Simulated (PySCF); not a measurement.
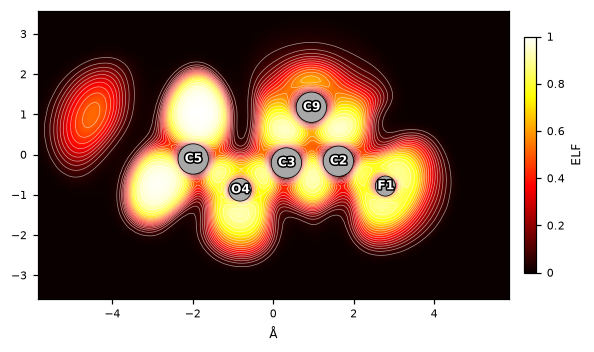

Figure. C5H5BrF2O. ELF on the plane of atoms F1, C2 and C9. Grey discs cover the atomic cores.

Geometry: GFN2-xTB.

Computed with CAM-B3LYP/def2-SVPD, SCF density, gas phase (PySCF).

```xyz
14

F    -3.2040    1.7118   -0.2680
C    -2.2410    0.8654    0.0570
C    -1.1000    0.3132   -0.1992
O    -0.0072    0.1596   -0.9517
C     1.0236   -0.6117   -0.3756
C     1.9098    0.2559    0.5161
F     1.2576    0.6063    1.6474
Br    3.5073   -0.7497    1.0229
C    -1.8294   -0.1968    1.0316
H     0.6159   -1.4399    0.2172
H     1.6203   -1.0046   -1.2029
H     2.2357    1.1735    0.0148
H    -1.4747    0.0853    2.0179
H    -2.3146   -1.1688    1.0106
```

What does the map show?

The plane passes through F, C and O nuclei. C–C (1.29 Å): the ELF peaks at about 0.80 between the atoms (a short, multiple covalent bond). C–F (1.32 Å): the ELF peaks at about 0.85 between the atoms; a polar covalent bond. C–O (1.34 Å): the ELF peaks at about 0.90 between the atoms; a shared but strongly polarised pair. C–O (1.41 Å): the ELF peaks at about 0.90 between the atoms; a shared but strongly polarised pair. C–C (1.50 Å): the ELF peaks at about 0.85 between the atoms; a shared electron pair. The ELF also peaks beside O4 and F1, away from the bonds: lone-pair regions.

The TDDFT CAM-B3LYP/def2-SVPD run behind this (14 atoms in its input) took 3.2 min of wall time on one thread of Arm Neoverse V1, with a peak memory of 1.2 GiB. The host was shared with other jobs.
